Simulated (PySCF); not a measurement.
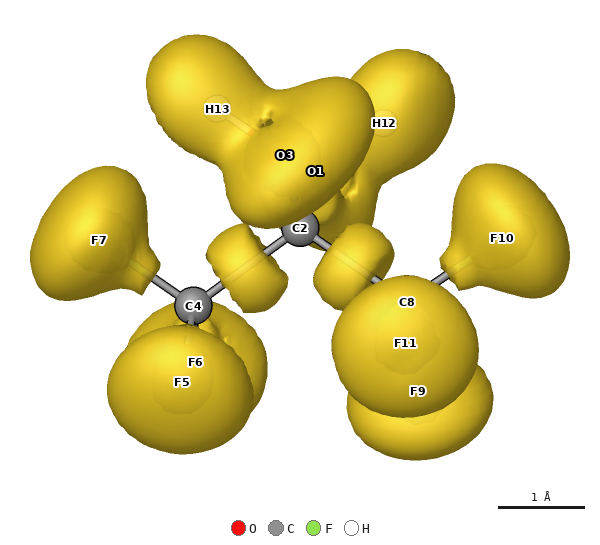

C$_{3}$H$_{2}$F$_{6}$O$_{2}$ (SMILES OC(O)(C(F)(F)F)C(F)(F)F). Isosurface of the ELF at 0.75 (yellow), seen across its widest extent. Only the valence region is drawn (cores and ρ < 0.01 e/Å³ removed).

Geometry: GFN2-xTB.

All numbers below come from PySCF 2.14.0, PBE0/pcSseg-1, SCF density, gas phase, non-relativistic.

```xyz
13

O     0.0254    0.5169   -1.5136
C    -0.0163    0.3162   -0.1488
O    -0.1248    1.4835    0.5793
C    -1.2386   -0.6119    0.1021
F    -1.2411   -1.1034    1.3399
F    -1.2946   -1.6293   -0.7437
F    -2.3622    0.1023   -0.0394
C     1.2872   -0.3691    0.3505
F     1.3803   -1.6263   -0.0788
F     2.3415    0.2937   -0.1409
F     1.3916   -0.3771    1.6707
H     0.7942    1.0521   -1.7648
H    -0.9469    1.9529    0.3697
```

Q: Where are the electrons localised?

A: At this value the surface marks out two regions between bonded C–C atoms (shared pairs), six regions on F in which the atom's valence shell and bonds are merged and two joined regions spread over several atoms (H, O), in which their bonds and any lone pairs are merged.

Values along some short contacts:
C–F (1.32 Å): the ELF peaks at about 0.85 between the atoms, as expected for a polar covalent bond. C–O (1.38 Å): the ELF peaks at about 0.90 between the atoms, as expected for a polar covalent bond.

Cost: the PBE0/pcSseg-1 NMR shielding run behind this (13 atoms in its input) took 35 s of wall time on one thread (processor not recorded).
